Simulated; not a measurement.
# AlSbH₃ClO: an energy map over bond length O1–Al2 and dihedral H5–O1–Al2–Sb3

A grid of calculations on AlClH₃OSb, SMILES [OH][AlH][SbH][Cl], to see where the energy is lowest and how it rises around there.

Computed with an electronic-structure code. Level: RKS CAM-B3LYP-D4/def2-SVP.

## 1. Where the work starts

SMILES `[OH][AlH][SbH][Cl]`, 7 atoms, charge 0, spin multiplicity 1.

Atoms are counted from 1 here; the program's logs count them from 0.

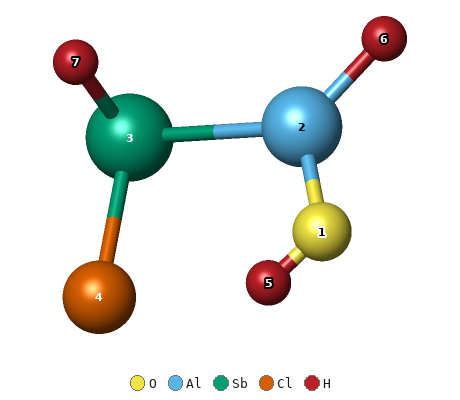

Start geometry, drawn with oxygen yellow, aluminium blue, antimony teal, chlorine orange, hydrogen red; atoms are numbered from 1 in the order of the file.

As a file:

```mol
AlClH3OSb
  3D, bonds by distance, orders not assigned

  7  6  0  0  0  0  0  0  0  0999 V2000
   -1.0750    1.2778   -0.6678 O   0  0
    0.0014    0.9397    0.6293 Al  0  0
    0.6105   -1.6836    0.8542 Sb  0  0
   -0.7215   -1.9754   -1.1839 Cl  0  0
   -1.3252    0.5049   -1.2142 H   0  0
    0.4873    2.1575    1.5360 H   0  0
    2.0835   -1.2890    0.0008 H   0  0
  1  2  8  0
  1  5  8  0
  2  3  8  0
  2  6  8  0
  3  4  8  0
  3  7  8  0
M  END
```

This geometry comes from a loose relaxation at PBE in a small basis, which is not shown.

## 2. Geometry optimisation

Contents of input.yaml:

```yaml
crystal:
  periodic: [false, false, false]
  atoms:
    - { symbol: O, position_ang: [-1.074994, 1.277824, -0.667839] }
    - { symbol: Al, position_ang: [0.001365, 0.939701, 0.629259] }
    - { symbol: Sb, position_ang: [0.610516, -1.683553, 0.854195] }
    - { symbol: Cl, position_ang: [-0.721482, -1.975364, -1.183947] }
    - { symbol: H, position_ang: [-1.325175, 0.504875, -1.214168] }
    - { symbol: H, position_ang: [0.487329, 2.157501, 1.535985] }
    - { symbol: H, position_ang: [2.083542, -1.288984, 0.000816] }
basis:
  gaussian: { orbitals: def2-SVP }
hamiltonian:
  xc: { name: CAM-B3LYP }
  dispersion: d4
output:
  forces: true
relax:
  f_tol: 0.003
  max_steps: 120
```

On the command line:

```
> dft run input.yaml --threads 1 --pin off --max-ram 2560MiB --backend cpu --events-out ev --progress --plain --runs-dir out
```

The log of the run, cut to the lines that bear on the results:

```text
Warning: RAYON_NUM_THREADS=1 ignored (pool sized by the plan → 1); use --threads N
[...]
Functional definition: CAM-B3LYP
[...]
1009 factors; integrals over basis functions are off by at most 3.4e-4 eV
326 factors; integrals over basis functions are off by at most 1.3e-6 eV
[...]
mean field -27747.06162538 eV, -1019.6857070990 hartree, gradient 3.2e-5 eV, S^2 0.000000; 0 other end points of the search recorded, 0 dependent functions left out
[...]
reference -27747.06175030 eV, -1019.6857116894 hartree; 32, 32 occupied and 59, 59 virtual orbitals, 1009 factors
relax step   1: F+E_penalty+E_count = -27747.23919321 eV  Δ(F+E_penalty+E_count) = +0.000e0 eV  max|allowed force component| = 6.452e-1 eV/Å  Δτ_max = 0.0000 Å  (26 SCF iters, accepted)
[...]
relax step   4: F+E_penalty+E_count = -27747.26837242 eV  Δ(F+E_penalty+E_count) = -4.861e-3 eV  max|allowed force component| = 1.784e-1 eV/Å  Δτ_max = 0.0185 Å  (29 SCF iters, accepted)
[...]
relax step   7: F+E_penalty+E_count = -27747.27257341 eV  Δ(F+E_penalty+E_count) = -2.633e-4 eV  max|allowed force component| = 2.503e-2 eV/Å  Δτ_max = 0.0069 Å  (24 SCF iters, accepted)
[...]
relax step  10: F+E_penalty+E_count = -27747.27279998 eV  Δ(F+E_penalty+E_count) = -1.490e-5 eV  max|allowed force component| = 2.150e-3 eV/Å  Δτ_max = 0.0072 Å  (24 SCF iters, accepted)
[...]
relax step  11: F+E_penalty+E_count = -27747.27279771 eV  Δ(F+E_penalty+E_count) = +2.272e-6 eV  max|allowed force component| = 5.531e-3 eV/Å  Δτ_max = 0.0058 Å  (24 SCF iters, rejected (line search))
[...]
relax step  12: F+E_penalty+E_count = -27747.27280396 eV  Δ(F+E_penalty+E_count) = -3.980e-6 eV  max|allowed force component| = 2.030e-3 eV/Å  Δτ_max = 0.0028 Å  (23 SCF iters, accepted)
1009 factors; integrals over basis functions are off by at most 3.3e-4 eV
326 factors; integrals over basis functions are off by at most 1.2e-6 eV
[...]
mean field -27747.09478847 eV, -1019.6869258198 hartree, gradient 2.3e-5 eV, S^2 0.000000; 1 other end points of the search recorded, 0 dependent functions left out
[...]
reference -27747.09491277 eV, -1019.6869303879 hartree; 32, 32 occupied and 59, 59 virtual orbitals, 1009 factors
Total energy: -27747.27292826 eV, -1019.6934723365 hartree
Atom 0 at    -1.083537     1.274974    -0.646857 Å, force     0.000363     0.000107     0.001298 eV/Å
Atom 1 at    -0.007032     0.937639     0.615237 Å, force    -0.000188     0.000482    -0.002030 eV/Å
Atom 2 at     0.615568    -1.647983     0.852156 Å, force     0.000159    -0.000891     0.001005 eV/Å
Atom 3 at    -0.671382    -1.998127    -1.174823 Å, force     0.000355     0.000029    -0.000503 eV/Å
Atom 4 at    -1.378199     0.565845    -1.232432 Å, force     0.000184    -0.000373     0.000057 eV/Å
Atom 5 at     0.501317     2.120483     1.519542 Å, force    -0.000022     0.000428     0.000478 eV/Å
Atom 6 at     2.084364    -1.320831     0.021479 Å, force    -0.000851     0.000218    -0.000305 eV/Å
Dipole moment:     0.260248    -0.022790     0.409718 e Å
```

Wall time 2 min (1 thread of Arm Neoverse N1, shared host); peak memory 0.24 GiB.

Relaxation path: (the energy doesn't fall at every step)

```csv
step,energy from step 1 (eV),largest force component (eV/Å)
1,0.0000,0.6452
2,0.0073,0.6719
3,-0.0243,0.3598
4,-0.0292,0.1784
5,-0.0316,0.0902
6,-0.0331,0.0451
7,-0.0334,0.0250
8,-0.0332,0.0394
9,-0.0336,0.0073
10,-0.0336,0.0022
11,-0.0336,0.0055
12,-0.0336,0.0020
```

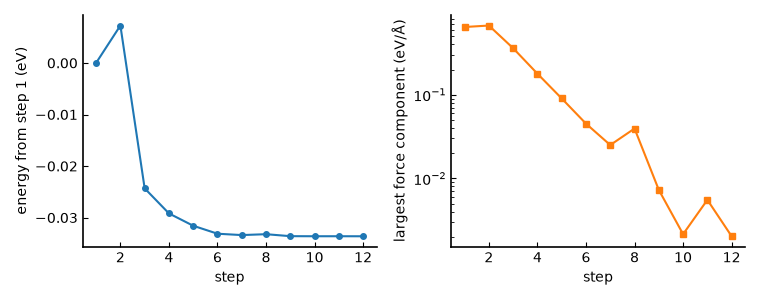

Energy and force, step by step.

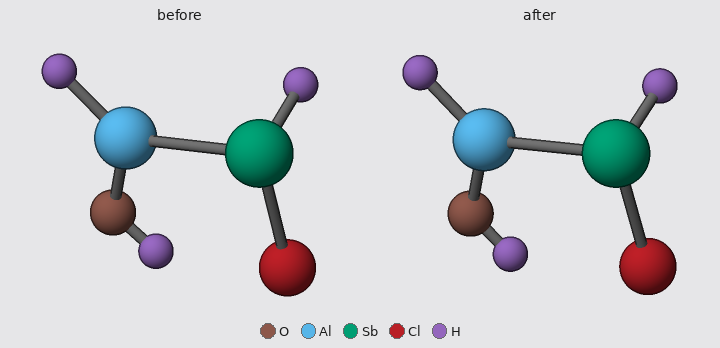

The geometry before (left) and after (right).

Bond lengths before and after, largest changes first:

```csv
bond,before (Å),after (Å),change (Å)
Al2–Sb3,2.702,2.670,-0.032
Sb3–H7,1.747,1.719,-0.029
O1–Al2,1.719,1.693,-0.026
Sb3–Cl4,2.452,2.426,-0.026
Al2–H6,1.594,1.573,-0.021
O1–H5,0.979,0.966,-0.013
```

## 3. The grid

The axes are (1) bond length O1–Al2: 9 values from 1.388 to 2.539 Å; (2) dihedral H5–O1–Al2–Sb3: 10 values from −180 to 144 °, periodic.

Nothing else is relaxed (all other coordinates rigid). Energies count from the relaxed molecule at the same level. Points are written as (first, second).

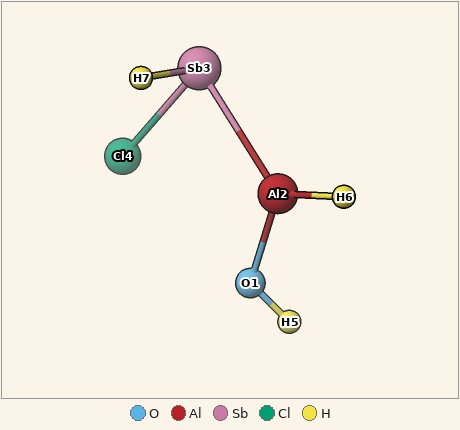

The geometry at (1.820 Å, 144°).

Below, 3 of the grid's runs; all are launched alike.

## 4. Point (1.820 Å, 144°)

Contents of input.yaml:

```yaml
crystal:
  periodic: [false, false, false]
  atoms:
    - { symbol: O, position_ang: [-1.083537, 1.274974, -0.646857] }
    - { symbol: Al, position_ang: [0.073865, 0.912289, 0.710081] }
    - { symbol: Sb, position_ang: [1.842604, 2.856464, 1.180132] }
    - { symbol: Cl, position_ang: [0.63947, 4.158169, -0.476828] }
    - { symbol: H, position_ang: [-1.378199, 0.565845, -1.232432] }
    - { symbol: H, position_ang: [-0.037176, -0.467563, 1.457733] }
    - { symbol: H, position_ang: [0.857637, 3.369409, 2.492055] }
basis:
  gaussian: { orbitals: def2-SVP }
hamiltonian:
  xc: { name: CAM-B3LYP }
  dispersion: d4
output:
  forces: true
```

On the command line:

```
> dft run input.yaml --threads 1 --pin off --max-ram 2560MiB --backend cpu --events-out ev --progress --plain --runs-dir out
```

The log of the run, cut to the lines that bear on the results:

```text
Warning: RAYON_NUM_THREADS=1 ignored (pool sized by the plan → 1); use --threads N
[...]
Functional definition: CAM-B3LYP
[...]
936 factors; integrals over basis functions are off by at most 1.1e-3 eV
291 factors; integrals over basis functions are off by at most 1.2e-5 eV
[...]
mean field -27746.68311944 eV, -1019.6717972621 hartree, gradient 5.0e-5 eV, S^2 0.000000; 0 other end points of the search recorded, 0 dependent functions left out
[...]
reference -27746.68324583 eV, -1019.6718019067 hartree; 32, 32 occupied and 59, 59 virtual orbitals, 936 factors
Total energy: -27746.85603860 eV, -1019.6781519241 hartree
Atom 0 at    -1.083537     1.274974    -0.646857 Å, force     1.737246    -0.684190     1.704464 eV/Å
Atom 1 at     0.073865     0.912289     0.710081 Å, force    -1.587219     0.636617    -1.926257 eV/Å
Atom 2 at     1.842604     2.856464     1.180132 Å, force    -0.377495     0.076921    -0.271956 eV/Å
Atom 3 at     0.639470     4.158169    -0.476828 Å, force     0.271698    -0.009258     0.227439 eV/Å
Atom 4 at    -1.378199     0.565845    -1.232432 Å, force    -0.102713     0.073121     0.192662 eV/Å
Atom 5 at    -0.037176    -0.467563     1.457733 Å, force     0.035464    -0.086942     0.048104 eV/Å
Atom 6 at     0.857637     3.369409     2.492055 Å, force     0.023018    -0.006269     0.025545 eV/Å
Dipole moment:     0.251595    -0.635443     0.292104 e Å
```

It took 8.3 s on 1 thread of Arm Neoverse N1, shared host; peak memory 0.21 GiB.

Energy on the map's scale: 40 kJ/mol.

## 5. Grid point (1.388 Å, 36°)

Contents of input.yaml:

```yaml
crystal:
  periodic: [false, false, false]
  atoms:
    - { symbol: O, position_ang: [-1.083537, 1.274974, -0.646857] }
    - { symbol: Al, position_ang: [-0.200859, 0.998377, 0.387994] }
    - { symbol: Sb, position_ang: [1.625795, -0.856059, -0.206654] }
    - { symbol: Cl, position_ang: [0.725312, -0.817825, -2.459463] }
    - { symbol: H, position_ang: [-1.378199, 0.565845, -1.232432] }
    - { symbol: H, position_ang: [-0.369123, 1.756982, 1.756026] }
    - { symbol: H, position_ang: [2.750254, 0.412223, -0.49208] }
basis:
  gaussian: { orbitals: def2-SVP }
hamiltonian:
  xc: { name: CAM-B3LYP }
  dispersion: d4
output:
  forces: true
```

On the command line:

```
> dft run input.yaml --threads 1 --pin off --max-ram 2560MiB --backend cpu --events-out ev --progress --plain --runs-dir out
```

The log of the run, cut to the lines that bear on the results:

```text
Warning: RAYON_NUM_THREADS=1 ignored (pool sized by the plan → 1); use --threads N
[...]
Functional definition: CAM-B3LYP
[...]
938 factors; integrals over basis functions are off by at most 1.1e-3 eV
289 factors; integrals over basis functions are off by at most 1.1e-5 eV
[...]
mean field -27744.44411073 eV, -1019.5895152095 hartree, gradient 1.3e-5 eV, S^2 0.000000; 0 other end points of the search recorded, 0 dependent functions left out
[...]
reference -27744.44423642 eV, -1019.5895198287 hartree; 32, 32 occupied and 59, 59 virtual orbitals, 938 factors
Total energy: -27744.62561943 eV, -1019.5961855315 hartree
Atom 0 at    -1.083537     1.274974    -0.646857 Å, force   -13.383259     2.819303   -15.221421 eV/Å
Atom 1 at    -0.200859     0.998377     0.387994 Å, force    13.248317    -3.416018    15.724486 eV/Å
Atom 2 at     1.625795    -0.856059    -0.206654 Å, force     0.167082    -0.156626     0.099248 eV/Å
Atom 3 at     0.725312    -0.817825    -2.459463 Å, force    -0.090232    -0.000664     0.021808 eV/Å
Atom 4 at    -1.378199     0.565845    -1.232432 Å, force    -0.147345     0.718711    -0.803992 eV/Å
Atom 5 at    -0.369123     1.756982     1.756026 Å, force     0.227770     0.025921     0.172223 eV/Å
Atom 6 at     2.750254     0.412223    -0.492080 Å, force    -0.022334     0.009372     0.007649 eV/Å
Dipole moment:    -0.089684    -0.075490     0.377541 e Å
```

Wall time 8.2 s (1 thread of Arm Neoverse N1, shared host); peak memory 0.21 GiB.

That is 255 kJ/mol from the zero.

## 6. The run at (1.676 Å, 0°)

Contents of input.yaml:

```yaml
crystal:
  periodic: [false, false, false]
  atoms:
    - { symbol: O, position_ang: [-1.083537, 1.274974, -0.646857] }
    - { symbol: Al, position_ang: [-0.017709, 0.940985, 0.602719] }
    - { symbol: Sb, position_ang: [0.709873, -1.623466, 0.755751] }
    - { symbol: Cl, position_ang: [-0.540226, -1.953987, -1.297416] }
    - { symbol: H, position_ang: [-1.378199, 0.565845, -1.232432] }
    - { symbol: H, position_ang: [0.431371, 2.110817, 1.554099] }
    - { symbol: H, position_ang: [2.172259, -1.206369, -0.045418] }
basis:
  gaussian: { orbitals: def2-SVP }
hamiltonian:
  xc: { name: CAM-B3LYP }
  dispersion: d4
output:
  forces: true
```

On the command line:

```
> dft run input.yaml --threads 1 --pin off --max-ram 2560MiB --backend cpu --events-out ev --progress --plain --runs-dir out
```

The log of the run, cut to the lines that bear on the results:

```text
Warning: RAYON_NUM_THREADS=1 ignored (pool sized by the plan → 1); use --threads N
[...]
Functional definition: CAM-B3LYP
[...]
936 factors; integrals over basis functions are off by at most 9.8e-4 eV
290 factors; integrals over basis functions are off by at most 1.1e-5 eV
[...]
mean field -27747.08906026 eV, -1019.6867153121 hartree, gradient 3.4e-5 eV, S^2 0.000000; 0 other end points of the search recorded, 0 dependent functions left out
[...]
reference -27747.08918433 eV, -1019.6867198717 hartree; 32, 32 occupied and 59, 59 virtual orbitals, 936 factors
Total energy: -27747.26741865 eV, -1019.6932698621 hartree
Atom 0 at    -1.083537     1.274974    -0.646857 Å, force    -0.360154     0.052654    -0.352825 eV/Å
Atom 1 at    -0.017709     0.940985     0.602719 Å, force     0.333402    -0.073133     0.388070 eV/Å
Atom 2 at     0.709873    -1.623466     0.755751 Å, force     0.007444    -0.009269     0.012420 eV/Å
Atom 3 at    -0.540226    -1.953987    -1.297416 Å, force    -0.009198     0.004277    -0.001341 eV/Å
Atom 4 at    -1.378199     0.565845    -1.232432 Å, force     0.017044     0.025496    -0.048475 eV/Å
Atom 5 at     0.431371     2.110817     1.554099 Å, force     0.013962    -0.001377     0.002392 eV/Å
Atom 6 at     2.172259    -1.206369    -0.045418 Å, force    -0.002500     0.001353    -0.000241 eV/Å
Dipole moment:     0.237790    -0.023881     0.412064 e Å
```

Wall time 8.1 s (1 thread of Arm Neoverse N1, shared host); peak memory 0.21 GiB.

Energy on the map's scale: 0.5 kJ/mol.

## 7. All points together

90 points were computed. Energies in kJ/mol, from the relaxed molecule at the same level:

| dihedral H5–O1–Al2–Sb3 (°) ↓, bond length O1–Al2 (Å) → | 1.388 | 1.532 | 1.676 | 1.820 | 1.964 | 2.108 | 2.251 | 2.395 | 2.539 |
| --- | --- | --- | --- | --- | --- | --- | --- | --- | --- |
| 144 | 270 | 79 | 25 | 40 | 88 | 150 | 214 | 276 | 335 |
| 108 | 282 | 90 | 35 | 49 | 95 | 155 | 218 | 280 | 337 |
| 72 | 278 | 86 | 32 | 46 | 93 | 154 | 217 | 278 | 336 |
| 36 | 255 | 66 | 14 | 31 | 80 | 143 | 208 | 272 | 331 |
| 0 | 238 | 50 | 1 | 19 | 71 | 136 | 202 | 267 | 327 |
| −36 | 251 | 62 | 10 | 28 | 78 | 141 | 207 | 270 | 330 |
| −72 | 274 | 83 | 29 | 43 | 91 | 152 | 215 | 277 | 335 |
| −108 | 280 | 88 | 34 | 48 | 95 | 155 | 218 | 279 | 337 |
| −144 | 269 | 78 | 25 | 40 | 88 | 150 | 214 | 276 | 335 |
| −180 | 262 | 72 | 19 | 35 | 84 | 146 | 211 | 274 | 333 |

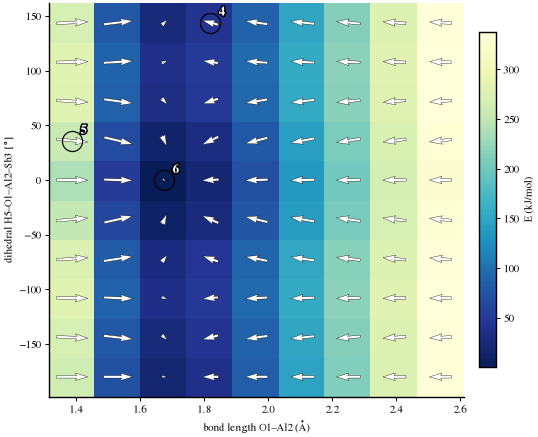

The map; numbers mark the steps of this session that print a point's run. In the figure: one coloured cell a grid point, arrows along the force (downhill), longer where it is stronger.

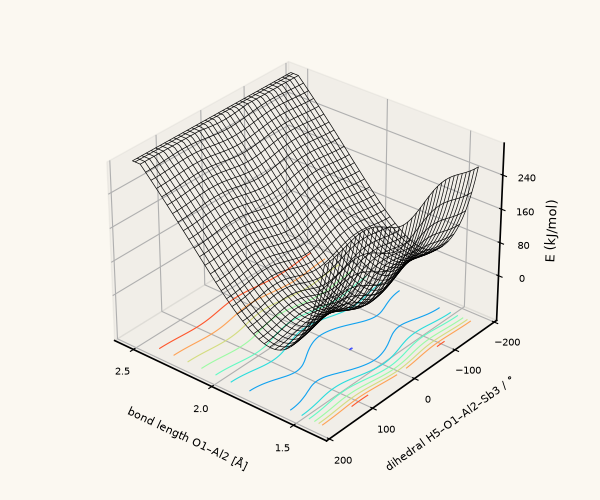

The same map in relief. In the figure: a relief with its contours projected below, the highest walls cut off. Between grid points the surface is interpolated.

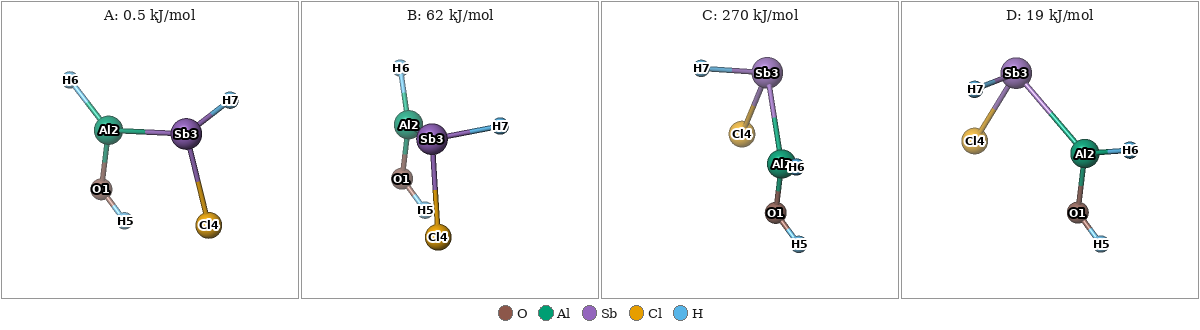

Structures on the grid, at one scale: A at (1.676 Å, 0°); B at (1.532 Å, −36°); C at (1.388 Å, 144°); D at (1.676 Å, −180°).

The largest force on an atom (eV/Å) at each point:

| dihedral H5–O1–Al2–Sb3 (°) ↓, bond length O1–Al2 (Å) → | 1.388 | 1.532 | 1.676 | 1.820 | 1.964 | 2.108 | 2.251 | 2.395 | 2.539 |
| --- | --- | --- | --- | --- | --- | --- | --- | --- | --- |
| 144 | 21.0 | 7.5 | 0.9 | 2.6 | 4.0 | 4.4 | 4.4 | 4.1 | 3.7 |
| 108 | 20.9 | 7.5 | 0.9 | 2.5 | 4.0 | 4.4 | 4.3 | 4.0 | 3.7 |
| 72 | 20.9 | 7.4 | 0.9 | 2.6 | 4.0 | 4.4 | 4.3 | 4.0 | 3.7 |
| 36 | 20.8 | 7.4 | 0.8 | 2.7 | 4.1 | 4.5 | 4.4 | 4.1 | 3.7 |
| 0 | 20.8 | 7.3 | 0.5 | 2.7 | 4.1 | 4.6 | 4.5 | 4.2 | 3.8 |
| −36 | 20.8 | 7.3 | 0.7 | 2.7 | 4.1 | 4.5 | 4.4 | 4.1 | 3.8 |
| −72 | 20.9 | 7.4 | 0.9 | 2.6 | 4.0 | 4.4 | 4.3 | 4.1 | 3.7 |
| −108 | 20.9 | 7.4 | 0.8 | 2.6 | 4.0 | 4.4 | 4.3 | 4.0 | 3.7 |
| −144 | 21.0 | 7.5 | 0.8 | 2.6 | 4.0 | 4.5 | 4.4 | 4.1 | 3.7 |
| −180 | 21.0 | 7.5 | 0.8 | 2.6 | 4.0 | 4.5 | 4.4 | 4.1 | 3.7 |

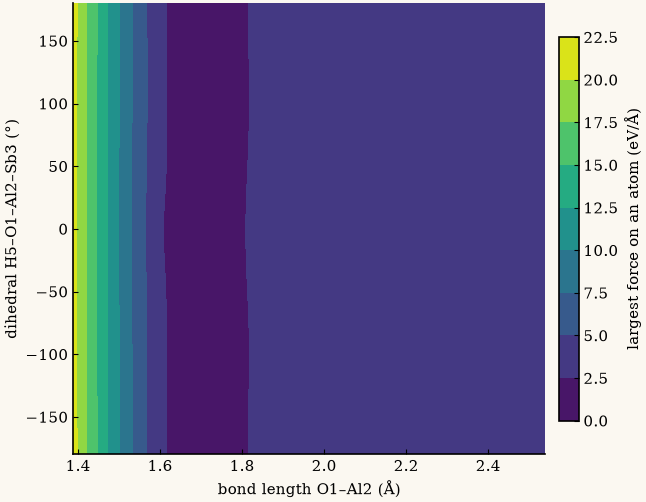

The largest force on an atom over the grid. Drawn: filled contours.

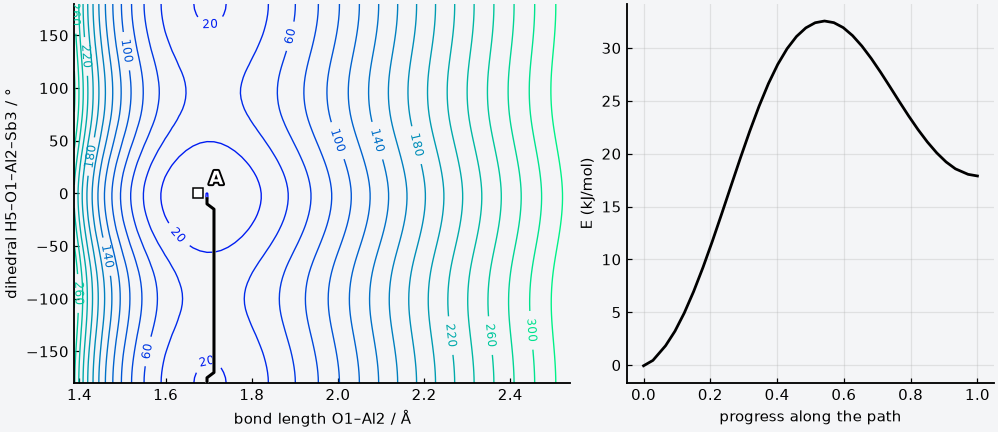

The easiest path on the interpolated surface, from its minimum near A. In the figure: contour lines labelled in kJ/mol, a line along the lowest path, the energy along the path at the right. Between grid points the surface is interpolated.

## 8. Outcome

```
                       quantity                                                                      value
                   lowest point                                                  (1.676 Å, 0°), 0.5 kJ/mol
         highest computed point                               (2.539 Å, 108°), 337 kJ/mol above the lowest
largest force on an atom (eV/Å)  0.5 at (1.676 Å, 0°) to 21.0 at (1.388 Å, −180°); 0.5 at the lowest point
        time for the whole task                                            17 min on 1 thread, shared host
```

In words: The lowest computed point is at (1.676 Å, 0°), 0.5 kJ/mol from the relaxed molecule at the same level. The grid is coarse, so the true minimum lies between grid points and may sit elsewhere than the lowest one. A higher local minimum lies near (1.676 Å, −180°) (18 kJ/mol above the lowest at that grid point). The highest computed point, (2.539 Å, 108°), lies 337 kJ/mol above the lowest. On the interpolated surface the easiest way out of the lowest well to the well at (1.676 Å, −180°) passes a barrier of about 33 kJ/mol. Round the minimum the two coordinates are nearly uncoupled.
